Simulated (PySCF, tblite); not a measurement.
# C₄H₁₀AsNSi: geometry, infrared bands and NMR shifts

What infrared bands and NMR shifts should C₄H₁₀AsNSi (`CC[AsH][C@H]([SiH3])C#N`) show?

The runs use tblite 0.8.0 and PySCF 2.14.0, with density-fitted response routines of our own; the level of theory stands in each step. All values are computed, except where a source is named. Atoms count from 0, in the outputs and in this text.

### Step 1. Starting geometry

17 atoms, charge 0, multiplicity 1; geometry from: force field or distance geometry start.

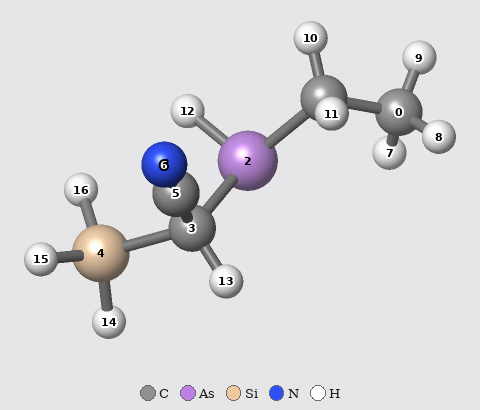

The starting geometry (carbon grey, arsenic purple, silicon light orange, nitrogen blue, hydrogen white), atoms numbered.

### Step 2. Geometry optimisation with GFN2-xTB

Job settings and geometry (Å):

```
{"job": {"kind": "relax", "xc": "GFN2-xTB", "basis": "xTB"}, "charge": 0, "multiplicity": 1}
C      2.955000     0.249500     0.525300
C      1.652000     0.868700    -0.019200
As     0.347900    -0.572000    -0.064700
C     -1.336700    -0.121600     0.875800
Si    -2.644000    -1.279800     0.188500
C     -1.755400     1.238700     0.686400
N     -2.068300     2.348200     0.537300
H      2.803000    -0.816900     0.742400
H      3.181300     0.796100     1.464200
H      3.754400     0.369800    -0.228000
H      1.870900     1.231600    -1.028000
H      1.337400     1.718900     0.635000
H     -0.019000    -0.981200    -1.533500
H     -1.200200    -0.354900     1.965200
H     -2.719200    -2.497000     0.961300
H     -3.913700    -0.572900     0.129800
H     -2.252400    -1.613400    -1.198200
```

Started as:

```sh
> OMP_NUM_THREADS=1 python probes_run.py task.json out
```

The driver reads the jobs from task.json and runs them one after another.

The log of the run:

```text
step      E/eV     max force
  0    -560.22047    2.659
  1    -560.37318    4.240
  2    -560.51264    3.137
  3    -560.64696    0.977
  4    -560.72868    0.768
  5    -560.78317    0.982
  6    -560.82751    0.789
  7    -560.88062    0.527
  8    -560.91836    0.496
  9    -560.94545    0.485
 10    -560.96745    0.414
 11    -560.98429    0.354
 12    -560.99986    0.391
 13    -561.01630    0.434
 14    -561.03172    0.444
 15    -561.04566    0.371
 16    -561.05717    0.282
 17    -561.06556    0.236
 18    -561.07210    0.185
 19    -561.07745    0.168
 20    -561.08203    0.202
 21    -561.08668    0.209
 22    -561.09130    0.205
 23    -561.09632    0.216
 24    -561.10207    0.219
 25    -561.10791    0.240
 26    -561.11318    0.222
 27    -561.11829    0.204
 28    -561.12375    0.219
 29    -561.13017    0.246
 30    -561.13703    0.238
 31    -561.14209    0.164
 32    -561.14557    0.140
 33    -561.14923    0.161
 34    -561.15272    0.160
 35    -561.15526    0.258
 36    -561.15716    0.110
 37    -561.15910    0.110
 38    -561.16151    0.140
 39    -561.16387    0.115
 40    -561.16545    0.094
 41    -561.16653    0.090
 42    -561.16779    0.106
 43    -561.16945    0.119
 44    -561.17135    0.128
 45    -561.17329    0.131
 46    -561.17533    0.137
 47    -561.17785    0.159
 48    -561.18112    0.167
 49    -561.18456    0.155
 50    -561.18757    0.151
 51    -561.19095    0.202
 52    -561.19516    0.225
 53    -561.19921    0.157
 54    -561.20261    0.161
 55    -561.20548    0.175
 56    -561.20876    0.216
 57    -561.21280    0.202
 58    -561.21862    0.124
 59    -561.22132    0.110
 60    -561.22522    0.147
 61    -561.22887    0.152
 62    -561.23270    0.180
 63    -561.23653    0.255
 64    -561.24162    0.195
 65    -561.25081    0.181
 66    -561.25747    0.219
 67    -561.26532    0.169
 68    -561.26873    0.124
 69    -561.27140    0.156
 70    -561.27456    0.153
 71    -561.27805    0.129
 72    -561.28086    0.126
 73    -561.28270    0.119
 74    -561.28452    0.096
 75    -561.28596    0.100
 76    -561.28695    0.146
 77    -561.28784    0.078
 78    -561.28869    0.059
 79    -561.28960    0.084
 80    -561.29077    0.074
 81    -561.29174    0.071
 82    -561.29240    0.066
 83    -561.29289    0.050
 84    -561.29336    0.055
 85    -561.29374    0.044
 86    -561.29400    0.032
 87    -561.29423    0.048
 88    -561.29454    0.069
 89    -561.29494    0.078
 90    -561.29531    0.050
 91    -561.29558    0.033
 92    -561.29580    0.045
 93    -561.29611    0.065
 94    -561.29656    0.074
 95    -561.29703    0.051
 96    -561.29733    0.037
 97    -561.29747    0.025
 98    -561.29755    0.030
 99    -561.29767    0.028
100    -561.29779    0.027
101    -561.29792    0.025
102    -561.29804    0.040
103    -561.29819    0.049
104    -561.29843    0.052
105    -561.29877    0.052
106    -561.29915    0.041
107    -561.29949    0.039
108    -561.29984    0.049
109    -561.30038    0.082
110    -561.30140    0.117
111    -561.30315    0.121
112    -561.30505    0.133
113    -561.30672    0.119
114    -561.30737    0.165
115    -561.30875    0.098
116    -561.30967    0.144
117    -561.31135    0.096
118    -561.31239    0.068
119    -561.31331    0.067
120    -561.31396    0.182
121    -561.31452    0.059
122    -561.31523    0.077
123    -561.31670    0.144
124    -561.31774    0.116
125    -561.31798    0.177
126    -561.32070    0.121
127    -561.32204    0.074
128    -561.32332    0.073
129    -561.32434    0.087
130    -561.32530    0.077
131    -561.32615    0.070
132    -561.32696    0.064
133    -561.32759    0.066
134    -561.32816    0.054
135    -561.32865    0.077
136    -561.32907    0.048
137    -561.32941    0.034
138    -561.32967    0.036
139    -561.32987    0.036
140    -561.33006    0.048
141    -561.33029    0.039
142    -561.33068    0.046
143    -561.33138    0.073
144    -561.33255    0.125
145    -561.33408    0.155
146    -561.33566    0.117
147    -561.33716    0.092
148    -561.33870    0.152
149    -561.34036    0.145
150    -561.34175    0.316
151    -561.34339    0.212
152    -561.34461    0.175
153    -561.34610    0.156
154    -561.34760    0.085
155    -561.35165    0.113
156    -561.35365    0.093
157    -561.35590    0.204
158    -561.35762    0.183
159    -561.35908    0.129
160    -561.36081    0.088
161    -561.36221    0.093
162    -561.36372    0.087
163    -561.36433    0.194
164    -561.36549    0.088
165    -561.36626    0.064
166    -561.36743    0.095
167    -561.36844    0.060
168    -561.36908    0.061
169    -561.36962    0.049
170    -561.36996    0.052
171    -561.37008    0.067
172    -561.37033    0.037
173    -561.37043    0.023
174    -561.37056    0.022
175    -561.37070    0.025
176    -561.37079    0.024
177    -561.37089    0.024
178    -561.37096    0.024
179    -561.37104    0.019
180    -561.37110    0.021
181    -561.37115    0.017
182    -561.37121    0.014
183    -561.37126    0.012
184    -561.37130    0.013
185    -561.37132    0.012
186    -561.37133    0.015
187    -561.37135    0.010
188    -561.37137    0.007
```

Along the way: (not every step is listed)

```
step  energy from step 0 (eV)  largest force (eV/Å)
   0                   0.0000                2.6590
   1                  -0.1527                4.2398
   2                  -0.2922                3.1373
   3                  -0.4265                0.9768
   4                  -0.5082                0.7681
   5                  -0.5627                0.9821
   6                  -0.6070                0.7889
   7                  -0.6602                0.5269
   8                  -0.6979                0.4957
  25                  -0.8874                0.2401
  42                  -0.9473                0.1064
  59                  -1.0009                0.1099
  76                  -1.0665                0.1455
  93                  -1.0756                0.0650
 110                  -1.0809                0.1168
 127                  -1.1016                0.0745
 144                  -1.1121                0.1254
 161                  -1.1417                0.0931
 178                  -1.1505                0.0242
 183                  -1.1508                0.0124
 184                  -1.1508                0.0130
 185                  -1.1508                0.0122
 186                  -1.1509                0.0154
 187                  -1.1509                0.0105
 188                  -1.1509                0.0073
```

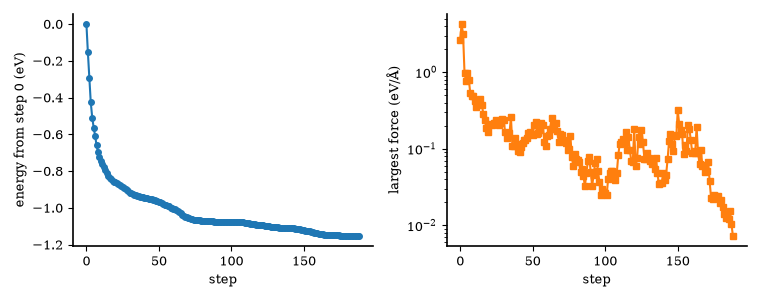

Energy and largest force along the relaxation.

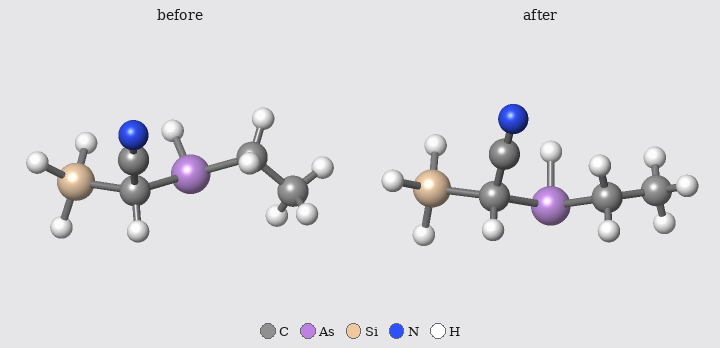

Before and after, at one scale.

Distances of close pairs at the start and the end, largest changes first:

| bond | before (Å) | after (Å) | change (Å) |
| --- | --- | --- | --- |
| As2–H12 | 1.568 | 1.508 | -0.061 |
| C1–As2 | 1.944 | 1.987 | +0.043 |
| C3–Si4 | 1.877 | 1.918 | +0.041 |
| As2–C3 | 1.981 | 2.012 | +0.031 |
| C3–H13 | 1.122 | 1.096 | -0.027 |
| Si4–H14 | 1.444 | 1.468 | +0.024 |
| C1–H11 | 1.118 | 1.096 | -0.022 |
| C0–H8 | 1.110 | 1.089 | -0.021 |

The next job starts from the end point, and lists it.

### Step 3. Harmonic vibrations with GFN2-xTB

Job settings and geometry (Å):

```
{"job": {"kind": "ir", "xc": "GFN2-xTB", "basis": "xTB"}, "charge": 0, "multiplicity": 1}
C      2.967702     0.435297     0.257750
C      1.536521     0.625164     0.747023
As     0.420896    -0.966175     0.334290
C     -1.379103    -0.143251     0.698272
Si    -2.790534    -1.278494     0.066507
C     -1.448111     1.123686     0.070822
N     -1.476584     2.130471    -0.479356
H      3.425819    -0.431842     0.736377
H      3.573888     1.312450     0.480361
H      2.981011     0.274474    -0.820832
H      1.094678     1.514849     0.291612
H      1.533638     0.773477     1.833131
H      0.369278    -0.689120    -1.146752
H     -1.466909    -0.019857     1.783278
H     -2.673494    -2.533767     0.818954
H     -4.067562    -0.614076     0.337820
H     -2.608131    -1.501254    -1.369706
```

The log of the run:

```text
mode    cm-1     km/mol
  1      38.6      1.70
  2      59.1      0.74
  3      94.1      1.04
  4     102.5      0.74
  5     119.9      5.86
  6     152.1      1.63
  7     178.6      3.64
  8     222.9      0.18
  9     259.3      2.53
 10     396.2      9.01
 11     448.1      4.63
 12     489.2      4.46
 13     544.1     27.80
 14     549.6     58.93
 15     587.8     96.93
 16     667.7      4.30
 17     745.3     98.63
 18     748.9     29.35
 19     758.6    103.06
 20     766.9    159.60
 21     780.4    482.67
 22     803.1     51.21
 23     989.3      8.32
 24    1002.4     56.96
 25    1010.8     14.80
 26    1041.3     26.22
 27    1065.6      1.53
 28    1155.5     68.47
 29    1229.3      1.49
 30    1249.2      7.05
 31    1409.1      2.24
 32    1456.2      0.99
 33    1491.7      1.76
 34    1497.1      5.51
 35    1899.0    645.47
 36    2227.7    222.63
 37    2257.4    238.79
 38    2263.6    375.31
 39    2365.3    327.89
 40    2892.6     29.91
 41    2908.2     59.67
 42    2948.1     12.49
 43    2986.2     43.98
 44    2995.6     32.13
 45    3012.3     41.21
```

Which atoms move in the most intense modes:

```csv
cm⁻¹,km/mol,atoms
759,103.1,"H14 39 %, C3 18 %, H16 15 %, H15 13 %"
767,159.6,"H15 45 %, H16 40 %"
780,482.7,"H14 31 %, H15 30 %, H16 25 %, Si4 12 %"
1899,645.5,H12 99 %
2228,222.6,H14 95 %
2257,238.8,"H16 82 %, H15 13 %"
2264,375.3,"H15 83 %, H16 13 %"
2365,327.9,"C5 60 %, N6 39 %"
```

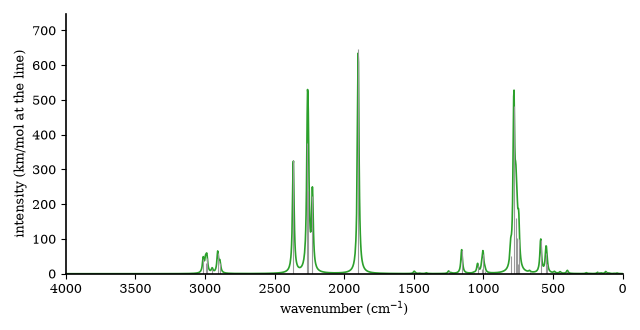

The infrared spectrum from these modes, unscaled. Lines are broadened to a width of 14 cm⁻¹ (Lorentzian).

### Step 4. NMR shieldings: PBE0/pcSseg-1

The job, as its differences from that of step 3:

```diff
@@ -1,2 +1,2 @@
-{"job": {"kind": "ir", "xc": "GFN2-xTB", "basis": "xTB"}, "charge": 0, "multiplicity": 1}
+{"job": {"kind": "nmr", "xc": "PBE0", "basis": "pcSseg-1"}, "charge": 0, "multiplicity": 1}
 C      2.967702     0.435297     0.257750
```

Level: GIAO PBE0/pcSseg-1 NMR shielding, non-relativistic, gas phase.

The log of the run:

```text
coarse grid: 64304 points
cycle   1  E = -2737.5365978076  dE = -3.058e-01  |g| = 8.343e-01  |ddm| = 3.803e+00
cycle   2  E = -2737.3904807702  dE =  1.461e-01  |g| = 1.071e+00  |ddm| = 1.350e+00
cycle   3  E = -2737.5776335319  dE = -1.872e-01  |g| = 4.058e-01  |ddm| = 1.115e+00
cycle   4  E = -2737.6115664988  dE = -3.393e-02  |g| = 8.850e-02  |ddm| = 3.080e-01
cycle   5  E = -2737.6130006366  dE = -1.434e-03  |g| = 1.847e-02  |ddm| = 9.452e-02
cycle   6  E = -2737.6130943638  dE = -9.373e-05  |g| = 4.496e-03  |ddm| = 2.325e-02
cycle   7  E = -2737.6130986653  dE = -4.302e-06  |g| = 1.380e-03  |ddm| = 4.499e-03
final grid: 134544 points
cycle   8  E = -2737.6131355047  dE =  3.095e-07  |g| = 1.833e-03  |ddm| = 3.513e-03
cycle   9  E = -2737.6131344917  dE =  1.013e-06  |g| = 2.757e-03  |ddm| = 4.338e-03
cycle  10  E = -2737.6131363065  dE = -1.815e-06  |g| = 5.593e-04  |ddm| = 2.571e-03
cycle  11  E = -2737.6131363759  dE = -6.944e-08  |g| = 7.220e-05  |ddm| = 4.457e-04
cycle  12  E = -2737.6131363770  dE = -1.064e-09  |g| = 1.490e-05  |ddm| = 7.011e-05
cycle  13  E = -2737.6131363770  dE = -3.365e-11  |g| = 1.805e-06  |ddm| = 1.197e-05
converged SCF energy = -2737.6131363770

GIAO shielding tensors (ppm)
atom      isotropic    diamagn.    paramagn.     s11        s22        s33       span
  0 C      173.398     245.815     -72.417    164.010    167.481    188.704     24.694
  1 C      163.432     250.733     -87.301    140.741    171.591    177.964     37.223
  2 As    1417.794    2877.094   -1459.300   1291.873   1380.377   1581.132    289.259
  3 C      185.566     256.481     -70.915    178.564    182.376    195.758     17.194
  4 Si     411.809     878.393    -466.584    381.430    395.716    458.280     76.850
  5 C       61.189     262.572    -201.383    -61.038    -49.851    294.456    355.494
  6 N      -28.821     341.839    -370.660   -190.520   -165.883    269.940    460.460
  7 H       30.311      28.950       1.361     25.182     28.749     37.002     11.820
  8 H       29.959      27.353       2.606     24.727     26.821     38.329     13.602
  9 H       30.620      29.941       0.679     25.388     29.467     37.004     11.616
 10 H       28.711      33.849      -5.138     22.582     29.631     33.922     11.340
 11 H       30.079      32.143      -2.064     24.483     29.288     36.466     11.982
 12 H       27.990      32.661      -4.671     21.595     25.350     37.025     15.430
 13 H       30.315      31.532      -1.217     26.313     27.249     37.381     11.068
 14 H       27.582      28.286      -0.704     23.668     25.931     33.147      9.479
 15 H       27.273      27.069       0.204     23.353     25.128     33.337      9.984
 16 H       27.639      28.325      -0.686     23.739     26.715     32.463      8.725
```

It took 70 s on 1 thread of Arm Neoverse N1, shared host; peak memory 1 GiB.

The references, computed at this level on geometries of the same kind, shield at (ppm): 1H TMS 31.72, 13C TMS 186.9, 29Si TMS 349.2, 15N NH3 267.7, 75As AsH3 1989. Their shielding less the atom's gives the shift. The references are single molecules in the gas phase, so shifts against H2O, NH3, PH3, H3PO4 or CFCl3 are not on the usual liquid scales and can be off by tens of ppm. Shifts against hydride references such as AlH4− lie on their own scale. Atoms listed in one row are averaged.

```
        atoms                                                environment  σ (ppm)  δ (ppm)
           C5                                             nitrile carbon     61.2    125.7
           C1                                       sp3 CH2 bonded to As    163.4     23.5
           C0                                              methyl carbon    173.4     13.5
           C3                 sp3 CH bonded to As and Si, α to a nitrile    185.6      1.4
H14, H15, H16                          hydrogen on a silicon bonded to C    27.50     4.22
          H12                       hydrogen on an arsenic bonded to 2 C    27.99     3.73
          H10                        hydrogen on an sp3 CH2 bonded to As    28.71     3.01
          H11                        hydrogen on an sp3 CH2 bonded to As    30.08     1.64
   H7, H8, H9                                hydrogen on a methyl carbon    30.30     1.42
          H13  hydrogen on an sp3 CH bonded to As and Si, α to a nitrile    30.31     1.40
          As2                                   arsenic bonded to 2 C, H     1418      571
          Si4                                   silicon bonded to C, 3 H    411.8    -62.7
           N6                                           nitrile nitrogen    -28.8    296.6
```

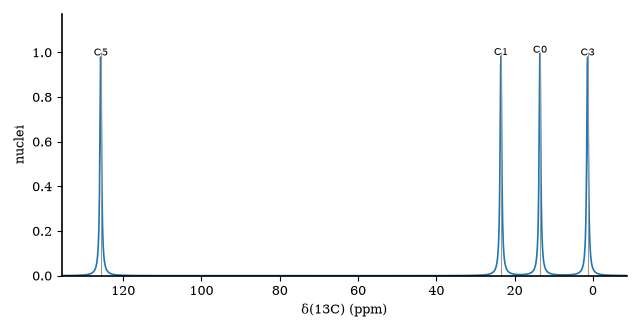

13C lines at the computed shifts, without couplings. Lines are broadened to a width of 0.50 ppm (Lorentzian).

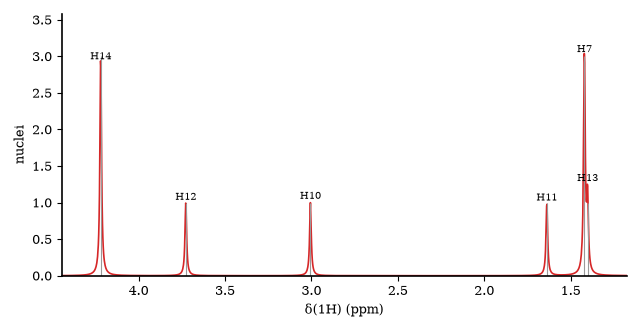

1H lines at the computed shifts, without couplings. Lines are broadened to a width of 0.01 ppm (Lorentzian).

The run also stored atomic charges by several schemes (e):

```
atoms  Mulliken    IAO  Hirshfeld  ESP fit
   C0     -0.27  -0.41      -0.12    -0.40
   C1     -0.41  -0.42      -0.11     0.32
  As2      0.14   0.38       0.20    -0.24
   C3     -0.68  -0.59      -0.14    -0.25
  Si4      0.57   0.63       0.32     0.39
   C5      0.13   0.13       0.06     0.27
   N6     -0.26  -0.28      -0.24    -0.45
```

Hirshfeld charges:

C0 -0.12; C1 -0.11; As2 0.20; C3 -0.14; Si4 0.32; C5 0.06; N6 -0.24; H7 0.04; H8 0.05; H9 0.04; H10 0.03; H11 0.04; H12 -0.03; H13 0.06; H14 -0.07; H15 -0.07; H16 -0.07

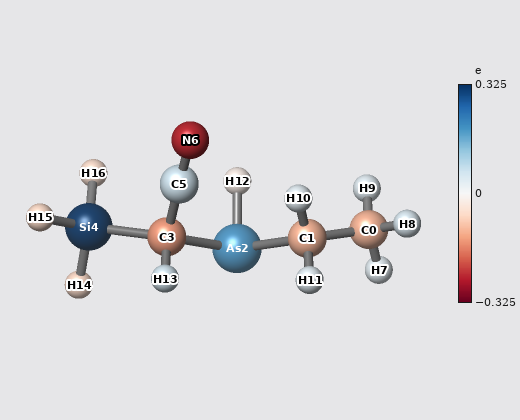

Hirshfeld charges, as colours on the atoms.

Mayer bond orders: C0–C1 1.04, C1–As2 1.01, As2–C3 0.92, C3–Si4 0.80, C3–C5 0.99, C5–N6 2.99.

### Step 5. What came out

```
                                                              quantity                                   value
                             strongest single infrared mode (GFN2-xTB)                   1899 cm⁻¹, 645 km/mol
                                          zero-point energy (GFN2-xTB)                           75.6 kcal/mol
                                13C shifts against TMS (PBE0/pcSseg-1)              125.7, 23.5, 13.5, 1.4 ppm
1H shifts against TMS (PBE0/pcSseg-1, means over atoms taken as alike)  4.22, 3.73, 3.01, 1.64, 1.42, 1.40 ppm
                              75As shifts against AsH3 (PBE0/pcSseg-1)                                 571 ppm
                               29Si shifts against TMS (PBE0/pcSseg-1)                               -62.7 ppm
                                15N shifts against NH3 (PBE0/pcSseg-1)                               296.6 ppm
```

In words: The optimisation took 188 steps and gained 1.151 eV; among the close pairs (by a distance rule), As2–H12 changed most, from 1.568 to 1.508 Å. No mode is imaginary among the 45: a minimum at this level. The strongest single mode, at 1899 cm⁻¹, moves mainly H12. Unscaled tight-binding wavenumbers are off by several per cent, some by more. Its intensities can rank the bands wrongly. C5 (nitrile carbon) lies farthest downfield among carbon, at 125.7 ppm; typical of a nitrile. At PBE0/pcSseg-1: The largest span, 460 ppm, is at N6, where the paramagnetic term is -371 ppm. Spin-orbit coupling is left out, which matters for shieldings and couplings at and beside the heavy atoms.
